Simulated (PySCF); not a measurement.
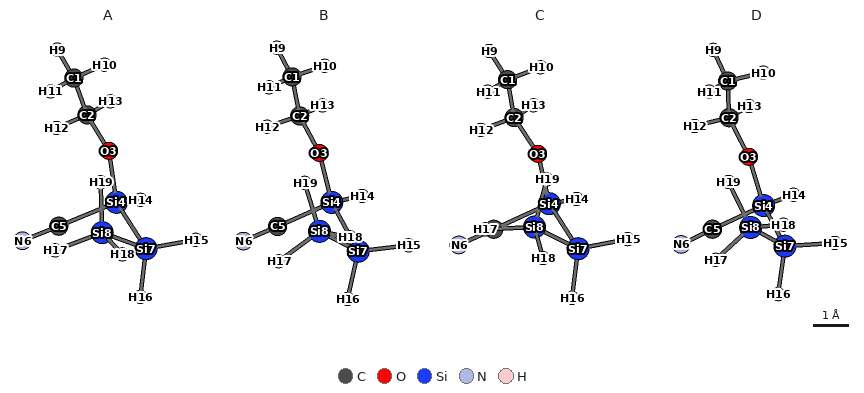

4 geometries from one relaxation of C$_{3}$H$_{11}$NOSi$_{3}$, in shuffled order. Style: ball-and-stick. Shown from a free direction.

The start comes from GFN2-xTB. Its atoms were then displaced at random by about 0.01 Å.

Computed with PBE0-D3(BJ)/def2-SVP geometry optimisation, gas phase in PySCF. 

**Order the frames from highest to lowest energy.**

D, B, A, C. They are steps 0, 6, 9, 19, at +10.1 kcal/mol, +1.18 kcal/mol, +0.55 kcal/mol relative to the last. The largest move after the best rigid fit is that of H17, 1.36 Å. Largest moves by element: H 1.36 Å, N 0.68 Å, C 0.46 Å, Si 0.28 Å, O 0.20 Å. Among the contacts that change: Si4–Si7 2.285 → 2.334 Å, C1–H11 1.055 → 1.100 Å, Si8–H17 1.452 → 1.494 Å, Si7–H16 1.464 → 1.495 Å. Bond angles that change, for instance: Si4–Si7–Si8 117.3° → 103.7°, C5–Si4–Si7 114.4° → 107.4°, H15–Si7–H16 102.5° → 109.3°. Among other motions, groups turn about Si7–Si8 by about 55°. The energy falls by 10.1 kcal/mol in 19 geometry steps. Cost: 5.3 min on 1 thread of Arm Neoverse V2, with other jobs on the host.
